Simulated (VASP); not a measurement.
**Run report: MoTe2, geometry relaxation (part 1 of 9)**

MoTe2 (Pmn2₁, 12 atoms in the cell), computed with Kohn-Sham DFT of a periodic cell, PBE, VASP PAW PBE potentials, minimal, no spin polarisation (VASP 6.6.1).

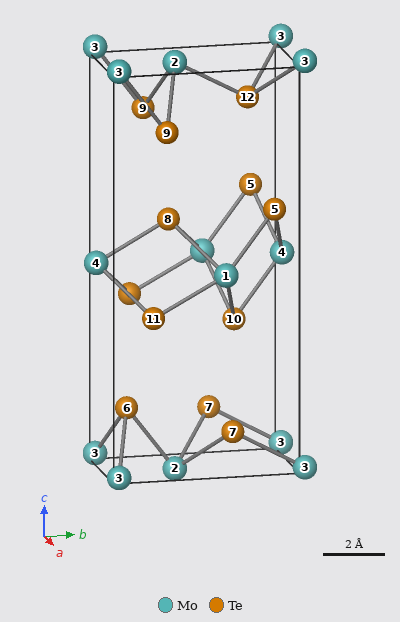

Figure 1. The starting structure (ball-and-stick view of the cell of the calculation, seen slightly off an axis; atoms are numbered from 1 in the order of the input).

INCAR
```
SYSTEM = Te2Mo
  PREC = Accurate
  ENCUT = 300
  EDIFF = 1E-6
  ISMEAR = 0
  SIGMA = 0.03
  LREAL = .FALSE.
  LASPH = .TRUE.
  NELM = 80
  ALGO = Normal
  ISIF = 3
  LWAVE = .FALSE.
  LCHARG = .FALSE.
  GGA = PE
  IBRION = 2
  NSW = 90
  EDIFFG = -0.01
```

KPOINTS
```
Automatic mesh
0
G
  4 2 1
  0 0 0
```

POSCAR
```
Te2Mo
1.0
    3.4646400000      0.0000000000      0.0000000000
    0.0000000000      6.3071600000      0.0000000000
    0.0000000000      0.0000000000     13.8431000000
Mo Te
4 8
Direct
    0.0000000000      0.6061000000      0.4972440000
    0.5000000000      0.3939000000      0.9972440000
    0.0000000000      0.0293000000      0.0142420000
    0.5000000000      0.9707000000      0.5142420000
    0.0000000000      0.8659000000      0.6535460000
    0.5000000000      0.1341000000      0.1535460000
    0.0000000000      0.6411000000      0.1120200000
    0.5000000000      0.3589000000      0.6120200000
    0.0000000000      0.2877000000      0.8572590000
    0.5000000000      0.7123000000      0.3572590000
    0.0000000000      0.2147000000      0.4015100000
    0.5000000000      0.7853000000      0.9015100000
```

Machine: 4 threads of Intel Xeon (Granite Rapids), 96 GiB of memory available, shared host.

Run as:
```bash
cat potpaw_PBE.64/Mo/POTCAR potpaw_PBE.64/Te/POTCAR > POTCAR
mpirun -np 4 vasp_std > vasp.out
```

OSZICAR
```
N       E                     dE             d eps       ncg     rms          rms(c)
DAV:   1     0.251890644764E+03    0.25189E+03   -0.20670E+04   536   0.874E+02
DAV:   2    -0.508176306733E+02   -0.30271E+03   -0.29449E+03   668   0.189E+02
DAV:   3    -0.734440228959E+02   -0.22626E+02   -0.22208E+02   656   0.518E+01
DAV:   4    -0.743680743815E+02   -0.92405E+00   -0.91873E+00   760   0.108E+01
DAV:   5    -0.743894263925E+02   -0.21352E-01   -0.21329E-01   712   0.168E+00    0.330E+01
DAV:   6    -0.726823066605E+02    0.17071E+01   -0.90705E+00   748   0.961E+00    0.138E+01
DAV:   7    -0.731598120594E+02   -0.47751E+00   -0.18077E+01   676   0.133E+01    0.103E+01
DAV:   8    -0.718216163765E+02    0.13382E+01   -0.43771E+00   696   0.718E+00    0.482E+00
DAV:   9    -0.717616654395E+02    0.59951E-01   -0.86611E-01   776   0.303E+00    0.212E+00
DAV:  10    -0.717672496543E+02   -0.55842E-02   -0.98042E-02   728   0.115E+00    0.145E+00
DAV:  11    -0.717607949235E+02    0.64547E-02   -0.69882E-02   744   0.925E-01    0.109E+00
DAV:  12    -0.717577886498E+02    0.30063E-02   -0.17591E-02   728   0.485E-01    0.485E-01
DAV:  13    -0.717580136760E+02   -0.22503E-03   -0.19272E-03   664   0.168E-01    0.215E-01
DAV:  14    -0.717578306864E+02    0.18299E-03   -0.33589E-04   764   0.725E-02    0.151E-01
DAV:  15    -0.717578110669E+02    0.19620E-04   -0.14745E-04   752   0.422E-02    0.506E-02
DAV:  16    -0.717578038237E+02    0.72432E-05   -0.26987E-05   784   0.172E-02    0.298E-02
DAV:  17    -0.717578037835E+02    0.40210E-07   -0.15958E-06   380   0.520E-03
   1 F= -.71757804E+02 E0= -.71756126E+02  d E =-.717578E+02
       N       E                     dE             d eps       ncg     rms          rms(c)
DAV:   1    -0.721504372865E+02   -0.39263E+00   -0.27233E+01   528   0.197E+01    0.650E+00
DAV:   2    -0.718790746182E+02    0.27136E+00   -0.68366E-01   648   0.334E+00    0.266E+00
DAV:   3    -0.717830421067E+02    0.96033E-01   -0.25557E-01   732   0.161E+00    0.191E+00
DAV:   4    -0.717585949395E+02    0.24447E-01   -0.19379E-01   732   0.147E+00    0.958E-01
DAV:   5    -0.717450168725E+02    0.13578E-01   -0.59787E-02   740   0.782E-01    0.520E-01
DAV:   6    -0.717446941506E+02    0.32272E-03   -0.15099E-02   744   0.424E-01    0.653E-01
DAV:   7    -0.717439512927E+02    0.74286E-03   -0.21409E-03   740   0.174E-01    0.162E-01
DAV:   8    -0.717437162440E+02    0.23505E-03   -0.10831E-03   728   0.109E-01    0.741E-02
DAV:   9    -0.717437184163E+02   -0.21723E-05   -0.75322E-05   716   0.359E-02    0.570E-02
DAV:  10    -0.717437196853E+02   -0.12690E-05   -0.14393E-05   728   0.131E-02    0.338E-02
DAV:  11    -0.717437230128E+02   -0.33275E-05   -0.17119E-06   336   0.550E-03    0.857E-03
DAV:  12    -0.717437230661E+02   -0.53325E-07   -0.46253E-07   324   0.276E-03
   2 F= -.71743723E+02 E0= -.71742910E+02  d E =0.140807E-01
       N       E                     dE             d eps       ncg     rms          rms(c)
DAV:   1    -0.719595015380E+02   -0.21578E+00   -0.76113E+00   528   0.106E+01    0.354E+00
DAV:   2    -0.718817058973E+02    0.77796E-01   -0.19243E-01   644   0.175E+00    0.132E+00
DAV:   3    -0.718554959786E+02    0.26210E-01   -0.62820E-02   720   0.816E-01    0.918E-01
DAV:   4    -0.718492111475E+02    0.62848E-02   -0.42348E-02   712   0.722E-01    0.449E-01
DAV:   5    -0.718462495319E+02    0.29616E-02   -0.15468E-02   732   0.421E-01    0.270E-01
DAV:   6    -0.718460173831E+02    0.23215E-03   -0.47690E-03   724   0.245E-01    0.283E-01
DAV:   7    -0.718457810876E+02    0.23630E-03   -0.91036E-04   720   0.111E-01    0.735E-02
DAV:   8    -0.718457290490E+02    0.52039E-04   -0.34645E-04   728   0.620E-02    0.314E-02
DAV:   9    -0.718457272234E+02    0.18256E-05   -0.24592E-05   676   0.214E-02    0.356E-02
DAV:  10    -0.718457253873E+02    0.18361E-05   -0.19386E-06   372   0.574E-03    0.162E-02
DAV:  11    -0.718457237543E+02    0.16330E-05   -0.82371E-07   320   0.368E-03    0.229E-03
DAV:  12    -0.718457239217E+02   -0.16735E-06   -0.27418E-07   312   0.198E-03
   3 F= -.71845724E+02 E0= -.71844608E+02  d E =-.879201E-01
       N       E                     dE             d eps       ncg     rms          rms(c)
DAV:   1    -0.718697255144E+02   -0.24002E-01   -0.51566E+00   528   0.841E+00    0.102E+00
DAV:   2    -0.718715597632E+02   -0.18342E-02   -0.65695E-02   692   0.951E-01    0.421E-01
DAV:   3    -0.718707646264E+02    0.79514E-03   -0.63887E-03   752   0.279E-01    0.284E-01
DAV:   4    -0.718708925023E+02   -0.12788E-03   -0.77342E-03   752   0.298E-01    0.253E-01
DAV:   5    -0.718700945141E+02    0.79799E-03   -0.46735E-03   752   0.234E-01    0.531E-02
DAV:   6    -0.718700907853E+02    0.37288E-05   -0.62979E-04   732   0.899E-02    0.463E-02
DAV:   7    -0.718700720546E+02    0.18731E-04   -0.10692E-04   732   0.373E-02    0.291E-02
DAV:   8    -0.718700722357E+02   -0.18108E-06   -0.73530E-06   608   0.995E-03
   4 F= -.71870072E+02 E0= -.71868644E+02  d E =-.243483E-01
       N       E                     dE             d eps       ncg     rms          rms(c)
DAV:   1    -0.718700714171E+02    0.63756E-06   -0.10208E-05   520   0.125E-02    0.676E-03
DAV:   2    -0.718700721097E+02   -0.69264E-06   -0.98499E-06   648   0.101E-02
   5 F= -.71870072E+02 E0= -.71868648E+02  d E =-.243482E-01
       N       E                     dE             d eps       ncg     rms          rms(c)
DAV:   1    -0.718787775390E+02   -0.87061E-02   -0.40845E-01   528   0.230E+00    0.494E-01
DAV:   2    -0.718788249890E+02   -0.47450E-04   -0.22301E-02   692   0.551E-01    0.272E-01
DAV:   3    -0.718782710082E+02    0.55398E-03   -0.36602E-03   704   0.229E-01    0.106E-01
DAV:   4    -0.718780853446E+02    0.18566E-03   -0.72497E-04   708   0.982E-02    0.111E-01
DAV:   5    -0.718780699217E+02    0.15423E-04   -0.45333E-04   748   0.746E-02    0.793E-02
DAV:   6    -0.718780223174E+02    0.47604E-04   -0.40525E-04   752   0.685E-02    0.432E-02
DAV:   7    -0.718780113303E+02    0.10987E-04   -0.91871E-05   748   0.324E-02    0.243E-02
DAV:   8    -0.718780115937E+02   -0.26334E-06   -0.87043E-06   664   0.115E-02
   6 F= -.71878012E+02 E0= -.71876472E+02  d E =-.793948E-02
       N       E                     dE             d eps       ncg     rms          rms(c)
DAV:   1    -0.718853696182E+02   -0.73583E-02   -0.10679E+00   528   0.371E+00    0.830E-01
DAV:   2    -0.718860056573E+02   -0.63604E-03   -0.66785E-02   724   0.955E-01    0.509E-01
DAV:   3    -0.718836997838E+02    0.23059E-02   -0.15319E-02   704   0.445E-01    0.203E-01
DAV:   4    -0.718831543233E+02    0.54546E-03   -0.17829E-03   684   0.158E-01    0.167E-01
DAV:   5    -0.718831241391E+02    0.30184E-04   -0.73624E-04   732   0.858E-02    0.140E-01
DAV:   6    -0.718829867634E+02    0.13738E-03   -0.65926E-04   720   0.806E-02    0.279E-02
DAV:   7    -0.718829884173E+02   -0.16539E-05   -0.56147E-05   660   0.291E-02    0.379E-02
DAV:   8    -0.718829901956E+02   -0.17783E-05   -0.54310E-06   632   0.955E-03    0.205E-02
DAV:   9    -0.718829907262E+02   -0.53065E-06   -0.54871E-06   544   0.888E-03
   7 F= -.71882991E+02 E0= -.71880765E+02  d E =-.129186E-01
       N       E                     dE             d eps       ncg     rms          rms(c)
DAV:   1    -0.718831359319E+02   -0.14574E-03   -0.19424E-02   528   0.501E-01    0.109E-01
DAV:   2    -0.718831369651E+02   -0.10331E-05   -0.13370E-03   732   0.136E-01    0.772E-02
DAV:   3    -0.718830890560E+02    0.47909E-04   -0.31175E-04   700   0.631E-02    0.267E-02
DAV:   4    -0.718830783842E+02    0.10672E-04   -0.33175E-05   668   0.217E-02    0.237E-02
DAV:   5    -0.718830778819E+02    0.50238E-06   -0.15166E-05   688   0.123E-02    0.216E-02
DAV:   6    -0.718830751381E+02    0.27438E-05   -0.14543E-05   724   0.122E-02    0.578E-03
DAV:   7    -0.718830750726E+02    0.65431E-07   -0.34754E-06   480   0.701E-03
   8 F= -.71883075E+02 E0= -.71880767E+02  d E =-.130030E-01
       N       E                     dE             d eps       ncg     rms          rms(c)
DAV:   1    -0.718888160481E+02   -0.57409E-02   -0.51708E-01   528   0.262E+00    0.631E-01
DAV:   2    -0.718889393289E+02   -0.12328E-03   -0.32558E-02   728   0.671E-01    0.460E-01
DAV:   3    -0.718873183392E+02    0.16210E-02   -0.10280E-02   708   0.351E-01    0.127E-01
DAV:   4    -0.718870978191E+02    0.22052E-03   -0.14990E-03   744   0.141E-01    0.142E-01
DAV:   5    -0.718870988962E+02   -0.10771E-05   -0.62348E-04   724   0.888E-02    0.108E-01
DAV:   6    -0.718870403322E+02    0.58564E-04   -0.42212E-04   736   0.713E-02    0.527E-02
DAV:   7    -0.718870208852E+02    0.19447E-04   -0.15502E-04   744   0.418E-02    0.219E-02
DAV:   8    -0.718870218525E+02   -0.96726E-06   -0.10506E-05   632   0.131E-02    0.198E-02
DAV:   9    -0.718870220500E+02   -0.19751E-06   -0.10281E-06   356   0.401E-03
   9 F= -.71887022E+02 E0= -.71884227E+02  d E =-.394698E-02
       N       E                     dE             d eps       ncg     rms          rms(c)
DAV:   1    -0.718909338272E+02   -0.39120E-02   -0.63410E-01   528   0.291E+00    0.707E-01
DAV:   2    -0.718910957952E+02   -0.16197E-03   -0.42248E-02   728   0.757E-01    0.527E-01
DAV:   3    -0.718889279268E+02    0.21679E-02   -0.13670E-02   692   0.403E-01    0.146E-01
DAV:   4    -0.718886322555E+02    0.29567E-03   -0.16971E-03   716   0.153E-01    0.154E-01
DAV:   5    -0.718886584937E+02   -0.26238E-04   -0.61189E-04   720   0.863E-02    0.119E-01
DAV:   6    -0.718886010319E+02    0.57462E-04   -0.60891E-04   768   0.846E-02    0.640E-02
DAV:   7    -0.718885611152E+02    0.39917E-04   -0.26606E-04   776   0.545E-02    0.262E-02
DAV:   8    -0.718885629613E+02   -0.18462E-05   -0.15753E-05   624   0.158E-02    0.228E-02
DAV:   9    -0.718885629854E+02   -0.24010E-07   -0.13780E-06   388   0.468E-03
  10 F= -.71888563E+02 E0= -.71885669E+02  d E =-.548791E-02
       N       E                     dE             d eps       ncg     rms          rms(c)
DAV:   1    -0.718901404566E+02   -0.15775E-02   -0.35600E-02   528   0.692E-01    0.176E-01
DAV:   2    -0.718901031223E+02    0.37334E-04   -0.34506E-03   744   0.214E-01    0.152E-01
DAV:   3    -0.718898962125E+02    0.20691E-03   -0.11872E-03   704   0.116E-01    0.397E-02
DAV:   4    -0.718898727069E+02    0.23506E-04   -0.11598E-04   656   0.399E-02    0.397E-02
DAV:   5    -0.718898734631E+02   -0.75617E-06   -0.35105E-05   704   0.203E-02    0.349E-02
DAV:   6    -0.718898723173E+02    0.11458E-05   -0.34586E-05   768   0.201E-02    0.214E-02
DAV:   7    -0.718898683949E+02    0.39224E-05   -0.26626E-05   744   0.172E-02    0.118E-02
DAV:   8    -0.718898686122E+02   -0.21725E-06   -0.12814E-06   316   0.486E-03
  11 F= -.71889869E+02 E0= -.71887114E+02  d E =-.130563E-02
       N       E                     dE             d eps       ncg     rms          rms(c)
DAV:   1    -0.718962776397E+02   -0.64092E-02   -0.32057E-01   528   0.208E+00    0.517E-01
DAV:   2    -0.718959479933E+02    0.32965E-03   -0.28293E-02   728   0.604E-01    0.419E-01
DAV:   3    -0.718943712416E+02    0.15768E-02   -0.93835E-03   692   0.325E-01    0.105E-01
DAV:   4    -0.718941657315E+02    0.20551E-03   -0.91475E-04   656   0.111E-01    0.113E-01
DAV:   5    -0.718941804812E+02   -0.14750E-04   -0.25283E-04   716   0.490E-02    0.982E-02
DAV:   6    -0.718941367296E+02    0.43752E-04   -0.23035E-04   756   0.490E-02    0.381E-02
DAV:   7    -0.718941344890E+02    0.22406E-05   -0.95847E-05   736   0.339E-02    0.375E-02
DAV:   8    -0.718941325911E+02    0.18979E-05   -0.13872E-05   708   0.142E-02    0.231E-02
DAV:   9    -0.718941329236E+02   -0.33244E-06   -0.10916E-06   336   0.452E-03
  12 F= -.71894133E+02 E0= -.71891602E+02  d E =-.556994E-02
       N       E                     dE             d eps       ncg     rms          rms(c)
DAV:   1    -0.719090081572E+02   -0.14876E-01   -0.12827E+00   528   0.415E+00    0.103E+00
DAV:   2    -0.719073146974E+02    0.16935E-02   -0.11627E-01   716   0.115E+00    0.810E-01
DAV:   3    -0.719017784724E+02    0.55362E-02   -0.40404E-02   684   0.657E-01    0.237E-01
DAV:   4    -0.719005391413E+02    0.12393E-02   -0.56505E-03   700   0.257E-01    0.254E-01
DAV:   5    -0.719005820721E+02   -0.42931E-04   -0.11902E-03   720   0.108E-01    0.189E-01
DAV:   6    -0.719003993938E+02    0.18268E-03   -0.13868E-03   764   0.122E-01    0.898E-02
DAV:   7    -0.719003174868E+02    0.81907E-04   -0.71656E-04   760   0.919E-02    0.652E-02
DAV:   8    -0.719003166523E+02    0.83448E-06   -0.46617E-05   672   0.271E-02    0.456E-02
DAV:   9    -0.719003174402E+02   -0.78791E-06   -0.99622E-06   692   0.103E-02
  13 F= -.71900317E+02 E0= -.71897061E+02  d E =-.117545E-01
       N       E                     dE             d eps       ncg     rms          rms(c)
DAV:   1    -0.719207743573E+02   -0.20458E-01   -0.51338E+00   528   0.830E+00    0.202E+00
DAV:   2    -0.719150052161E+02    0.57691E-02   -0.26923E-01   652   0.182E+00    0.110E+00
DAV:   3    -0.719073305069E+02    0.76747E-02   -0.81743E-02   708   0.885E-01    0.404E-01
DAV:   4    -0.719034634914E+02    0.38670E-02   -0.23747E-02   704   0.459E-01    0.530E-01
DAV:   5    -0.719027193965E+02    0.74409E-03   -0.39673E-03   728   0.223E-01    0.253E-01
DAV:   6    -0.719023490570E+02    0.37034E-03   -0.51324E-03   768   0.245E-01    0.158E-01
DAV:   7    -0.719021118941E+02    0.23716E-03   -0.14606E-03   760   0.134E-01    0.860E-02
DAV:   8    -0.719021190333E+02   -0.71391E-05   -0.10014E-04   656   0.378E-02    0.681E-02
DAV:   9    -0.719021278149E+02   -0.87816E-05   -0.32655E-05   748   0.194E-02    0.294E-02
DAV:  10    -0.719021294079E+02   -0.15930E-05   -0.99601E-06   688   0.118E-02    0.832E-03
DAV:  11    -0.719021296702E+02   -0.26231E-06   -0.85866E-07   324   0.382E-03
  14 F= -.71902130E+02 E0= -.71899253E+02  d E =-.135667E-01
       N       E                     dE             d eps       ncg     rms          rms(c)
DAV:   1    -0.719070364857E+02   -0.49071E-02   -0.12716E+00   528   0.413E+00    0.948E-01
DAV:   2    -0.719059253370E+02    0.11111E-02   -0.54832E-02   640   0.856E-01    0.453E-01
DAV:   3    -0.719043714395E+02    0.15539E-02   -0.13729E-02   728   0.378E-01    0.169E-01
DAV:   4    -0.719037672545E+02    0.60419E-03   -0.41143E-03   704   0.200E-01    0.237E-01
DAV:   5    -0.719035249271E+02    0.24233E-03   -0.57521E-04   640   0.838E-02    0.921E-02
DAV:   6    -0.719034954511E+02    0.29476E-04   -0.35729E-04   752   0.573E-02    0.436E-02
DAV:   7    -0.719034890176E+02    0.64335E-05   -0.78763E-05   720   0.334E-02    0.379E-02
DAV:   8    -0.719034881734E+02    0.84421E-06   -0.18693E-05   724   0.152E-02    0.244E-02
DAV:   9    -0.719034869149E+02    0.12585E-05   -0.33276E-06   448   0.746E-03    0.473E-03
DAV:  10    -0.719034867909E+02    0.12394E-06   -0.11343E-06   336   0.372E-03
  15 F= -.71903487E+02 E0= -.71900572E+02  d E =-.149238E-01
       N       E                     dE             d eps       ncg     rms          rms(c)
DAV:   1    -0.719086201303E+02   -0.51332E-02   -0.14825E-01   528   0.143E+00    0.306E-01
DAV:   2    -0.719083243570E+02    0.29577E-03   -0.69506E-03   684   0.294E-01    0.159E-01
DAV:   3    -0.719080953591E+02    0.22900E-03   -0.19536E-03   720   0.138E-01    0.657E-02
DAV:   4    -0.719079789751E+02    0.11638E-03   -0.64807E-04   716   0.784E-02    0.843E-02
DAV:   5    -0.719079454761E+02    0.33499E-04   -0.10626E-04   684   0.363E-02    0.316E-02
DAV:   6    -0.719079424523E+02    0.30237E-05   -0.82328E-05   760   0.321E-02    0.242E-02
DAV:   7    -0.719079380531E+02    0.43992E-05   -0.29034E-05   756   0.191E-02    0.151E-02
DAV:   8    -0.719079388111E+02   -0.75797E-06   -0.16800E-06   344   0.556E-03
  16 F= -.71907939E+02 E0= -.71905206E+02  d E =-.445202E-02
       N       E                     dE             d eps       ncg     rms          rms(c)
DAV:   1    -0.719195105585E+02   -0.11573E-01   -0.10279E+00   528   0.377E+00    0.811E-01
DAV:   2    -0.719177919040E+02    0.17187E-02   -0.43196E-02   672   0.734E-01    0.390E-01
DAV:   3    -0.719165249610E+02    0.12669E-02   -0.14800E-02   720   0.358E-01    0.194E-01
DAV:   4    -0.719155937994E+02    0.93116E-03   -0.54119E-03   724   0.215E-01    0.228E-01
DAV:   5    -0.719153839589E+02    0.20984E-03   -0.99450E-04   716   0.112E-01    0.925E-02
DAV:   6    -0.719153132645E+02    0.70694E-04   -0.96211E-04   760   0.108E-01    0.637E-02
DAV:   7    -0.719152763168E+02    0.36948E-04   -0.21128E-04   752   0.520E-02    0.383E-02
DAV:   8    -0.719152803634E+02   -0.40465E-05   -0.19636E-05   736   0.167E-02    0.227E-02
DAV:   9    -0.719152821046E+02   -0.17413E-05   -0.36355E-06   476   0.796E-03    0.469E-03
DAV:  10    -0.719152820361E+02    0.68515E-07   -0.72474E-07   312   0.358E-03
  17 F= -.71915282E+02 E0= -.71912386E+02  d E =-.117952E-01
       N       E                     dE             d eps       ncg     rms          rms(c)
DAV:   1    -0.719265385531E+02   -0.11256E-01   -0.41221E+00   528   0.753E+00    0.169E+00
DAV:   2    -0.719212964205E+02    0.52421E-02   -0.19304E-01   672   0.149E+00    0.817E-01
DAV:   3    -0.719146435911E+02    0.66528E-02   -0.67311E-02   700   0.776E-01    0.404E-01
DAV:   4    -0.719109727495E+02    0.36708E-02   -0.23282E-02   712   0.445E-01    0.455E-01
DAV:   5    -0.719101426265E+02    0.83012E-03   -0.39838E-03   732   0.225E-01    0.188E-01
DAV:   6    -0.719098620107E+02    0.28062E-03   -0.38104E-03   752   0.216E-01    0.132E-01
DAV:   7    -0.719097140315E+02    0.14798E-03   -0.83819E-04   752   0.106E-01    0.774E-02
DAV:   8    -0.719097300429E+02   -0.16011E-04   -0.79282E-05   744   0.332E-02    0.462E-02
DAV:   9    -0.719097312139E+02   -0.11710E-05   -0.17111E-05   672   0.156E-02    0.149E-02
DAV:  10    -0.719097316361E+02   -0.42223E-06   -0.54073E-06   576   0.751E-03
  18 F= -.71909732E+02 E0= -.71907286E+02  d E =-.624485E-02
       N       E                     dE             d eps       ncg     rms          rms(c)
DAV:   1    -0.719246290305E+02   -0.14898E-01   -0.20447E+00   528   0.531E+00    0.112E+00
DAV:   2    -0.719212641900E+02    0.33648E-02   -0.81052E-02   664   0.102E+00    0.519E-01
DAV:   3    -0.719189510736E+02    0.23131E-02   -0.29803E-02   728   0.508E-01    0.282E-01
```

The PBE cell relaxation behind this (12 atoms in its input) needed 4.5 min of wall time on 4 MPI ranks of Intel Xeon 6975P-C (Granite Rapids). The machine was shared, so the time is rough.
